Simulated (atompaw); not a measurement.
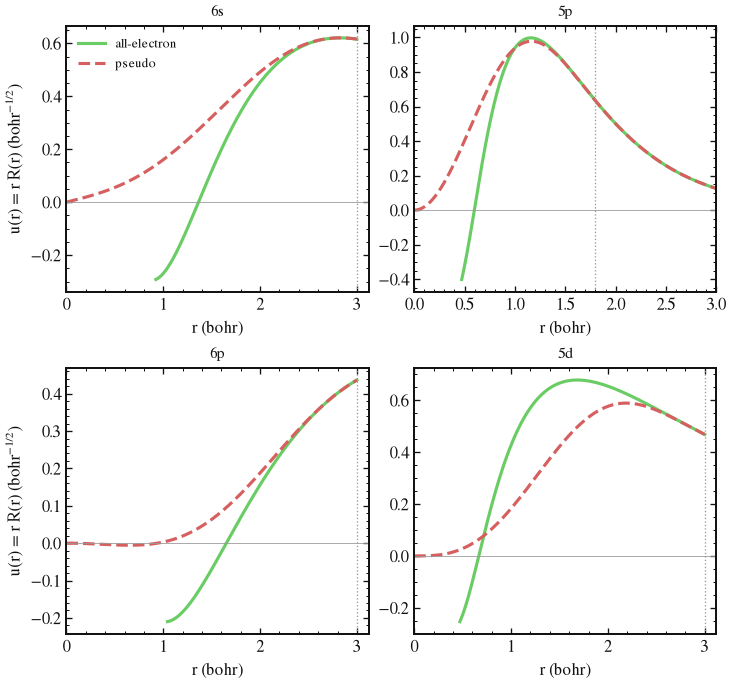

**Figure 1.** Partial waves u(r) = r R(r), all-electron (solid) and pseudo (dashed). Dotted lines mark the matching radii. The innermost oscillations of some all-electron curves aren't drawn. Pseudo-waves: 6s has no node; 5p has no node; 6p has a shallow node near 0.9 bohr; 5d has no node.

# Run report: Hf, pseudopotential generation

System: hafnium (Hf, Z = 72), core [Kr] 4d10 4f14 5s2, reference valence 5p6 5d2 6s1 6p1, valence charge 10.
Method: PAW (atompaw) potential, LDA (PW92), scalar-relativistic, made with atompaw 4.2.0.5.

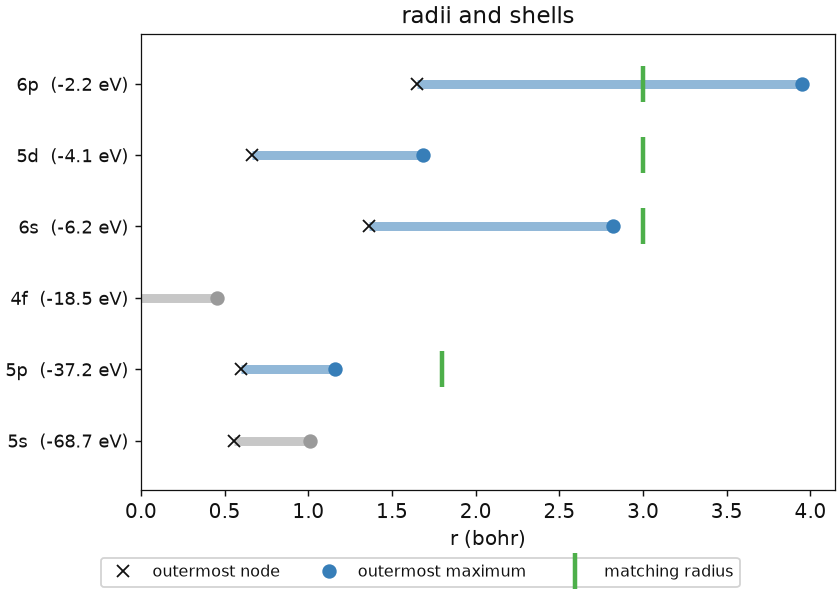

**Figure 2.** Outer shells of the all-electron reference atom: each bar runs from the outermost node (or the nucleus) to the outermost maximum of u(r); the tick is the radius chosen for the pseudo-wave. Shells without a tick have no pseudo-wave of their own. Levels, nodes and maxima are from ld1.x, scalar-relativistic.

- Radii against the shells: 5p: 1.80 bohr, outside the maximum; 6s: 3.00 bohr, outside the maximum; 5d: 3.00 bohr, outside the maximum; 6p: 3.00 bohr, between node and maximum.

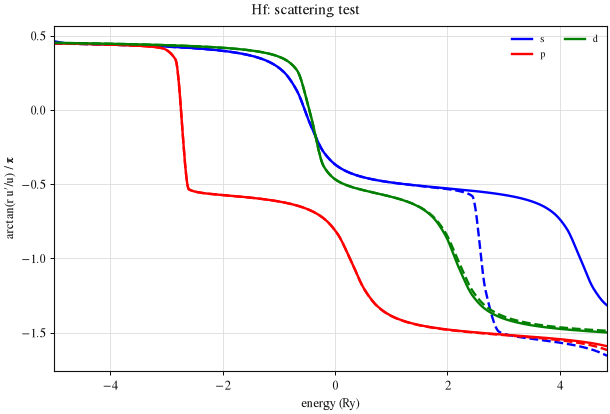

**Figure 3.** Unwrapped phase arctan(r u′/u) in units of π against energy, all-electron (solid) and pseudo (dashed); the pseudo phase is matched to the all-electron one at the reference energy. Here u = r R(r). A near-vertical step is a level narrower than the spacing of the points behind the curves.

- Ghost states: Going away from the reference energies, the phases part by more than π/2 in: s at about 2.6 Ry (above its reference energy, pseudo phase lower). Such a step is either a state that only one of the two atoms has or an ordinary level shifted in energy. The separate test gives: no ghost state below the valence levels in the s, p, d, f channels.
- First channel to depart above its reference energy: the d channel: its phase error passes 0.05 rad 2.2 Ry above its reference energy, against 2.7 Ry for s.

These pictures come from the run below.

The input:
```
Hf 72
LDA-PW scalarrelativistic loggrid 2001 logderivrange -5 5 251
6 6 5 4 0 0
6 0 1
6 1 1
5 2 2
0 0 0
c
c
c
c
c
v
c
c
c
v
v
c
c
v
c
2
3.00 2.70 2.75 1.60
y
0.55
n
n
y
0.47
n
custom polynom vanderbiltortho besselshape
bessel
3.00
3.00
1.80
3.00
3.00
3.00
```

The lines that ask for output files, and the closing END, are left off the end of the input.

Run as:
```bash
atompaw < Hf.input > Hf.log
```

Output:
```
 Completed calculations for Hf (AE)

 Exchange-correlation type: LDA, Perdew-Wang correlation

 Radial integration grid is logarithmic
 r0 =   9.4764859E-05 h =   6.8230699E-03   n =      2001 rmax =   8.0000000E+01

 Scalar relativistic calculation

 AEatom converged in  34 iterations
   nz     =  72.00
   delta  =       5.022216970205E-16

 All Electron Orbital energies:
  n  l      occupancy      energy
  1  0      2.0000000E+00 -4.7945881E+03
  2  0      2.0000000E+00 -8.2013911E+02
  3  0      2.0000000E+00 -1.8691417E+02
  4  0      2.0000000E+00 -3.7694527E+01
  5  0      2.0000000E+00 -5.0465502E+00
  6  0      1.0000000E+00 -4.5510439E-01
  2  1      6.0000000E+00 -7.2041635E+02
  3  1      6.0000000E+00 -1.5712758E+02
  4  1      6.0000000E+00 -2.7917926E+01
  5  1      6.0000000E+00 -2.7336425E+00
  6  1      1.0000000E+00 -1.5845240E-01
  3  2      1.0000000E+01 -1.2181302E+02
  4  2      1.0000000E+01 -1.5284243E+01
  5  2      2.0000000E+00 -3.0054642E-01
  4  3      1.4000000E+01 -1.3611619E+00

 Total energy
   Total                    :   -30138.11361723715891

 ---
 Completed calculations for Hf (SC)

 Exchange-correlation type: LDA, Perdew-Wang correlation

 Radial integration grid is logarithmic
 r0 =   9.4764859E-05 h =   6.8230699E-03   n =      2001 rmax =   8.0000000E+01

 Scalar relativistic calculation

 SCatom converged in   3 iterations
   nz     =  72.00
   delta  =       6.143141398787E-17

 Valence Electron Orbital energies:
  n  l      occupancy      energy
   6  0      1.0000000E+00 -4.5510439E-01
   5  1      6.0000000E+00 -2.7336425E+00
   6  1      1.0000000E+00 -1.5845240E-01
   5  2      2.0000000E+00 -3.0054642E-01

 Total energy
   Total                    :   -30138.11361723658410
   Valence                  :     -645.62818371946651

 PAW parameters:
       lmax =            2
         rc =    3.0044654809515108
        irc =         1520
   rc_shape =    2.7121731898223103
    rc_vloc =    2.7682632724426979
    rc_core =    1.6037581227859614
   Vloc: truncated form - Vps(r)=A.sin(qr)/r for r<rc
   Projector type: polynomial pseudization + Vanderbilt ortho.
   Bessel compensation charge shape zeroed at   2.7122E+00

 Number of basis functions     6
 No.   n  nodes  l      Energy         Cp coeff         Occ
  1    6    5    0   -0.4551044E+00  0.2141464E+04  0.1000000E+01
  2  999    6    0    0.5500000E+00  0.5862067E+02  0.0000000E+00
  3    5    3    1   -0.2733642E+01 -0.2911390E+00  0.6000000E+01
  4    6    4    1   -0.1584524E+00  0.2347514E+02  0.1000000E+01
  5    5    2    2   -0.3005464E+00  0.1488292E+03  0.2000000E+01
  6  999    3    2    0.4700000E+00  0.1561496E+02  0.0000000E+00

 Eigenvalues of overlap operator (in the basis of projectors):
    1        8.04811405E-02
    2        5.57306928E-01
    3        6.56776601E-01
    4        2.82734085E+01
    5        5.49077966E+01
    6        1.67090270E+02

 Orbital leakage outside PAW augmentation regions
   orb  is_core?  %out_of_sphere
   1 0    T           0.00
   2 0    T           0.00
   3 0    T           0.00
   4 0    T           0.00
   5 0    T           0.05
   6 0    F          56.91
   2 1    T           0.00
   3 1    T          -0.00
   4 1    T           0.00
   5 1    F           0.51
   6 1    F          86.12
   3 2    T           0.00
   4 2    T           0.00
   5 2    F          23.68
   4 3    T           0.06

 Summary of PAW energies
   Total valence energy     :   -645.62818388505252
   Smooth energy            :     24.07373268016574
   One center               :   -669.70191656521831
   Smooth kinetic           :     23.38515738337855
   Vloc energy              :     12.49101571615975
   Smooth exch-corr         :    -15.06939133230251
   One-center xc            :   -581.95579039188226
```

Key numbers:

- outcome: generated
- cutoffs needed: 25 Ry and 40 Ry (the cutoffs, on a coarse ladder, from which the occupation-weighted sum of valence levels, in a spherical-Bessel basis at the reference potential, stays within 10 and 1 mRy of its value at 400 Ry); ghost states and empty shells don't enter this sum
- ghost test: no ghost state below the valence levels in the s, p, d, f channels (spherical-Bessel basis up to 400 Ry, 20 bohr box)
- lowest eigenvalue of the overlap operator S in a Bessel basis (separate test): 0.33 (s channel)
- overlap eigenvalues printed by atompaw (projector basis): 0.0805, 0.557, 0.657, 28.3, 54.9, 167
- share of each valence orbital outside the PAW sphere: 6s 57 %, 5p 1 %, 6p 86 %, 5d 24 %
- range over which the phases arctan(r u′/u) at the test radius agree within 0.05 rad (a looser test near the poles than one of phase shifts): s: up to about 2.3 Ry; p: up to about 4.6 Ry; d: up to about 1.9 Ry
- valence energy, all-electron and PAW: −645.6282 and −645.6282 Ry
- hardware: 1 CPU thread, shared host
- wall time: 9.7 s
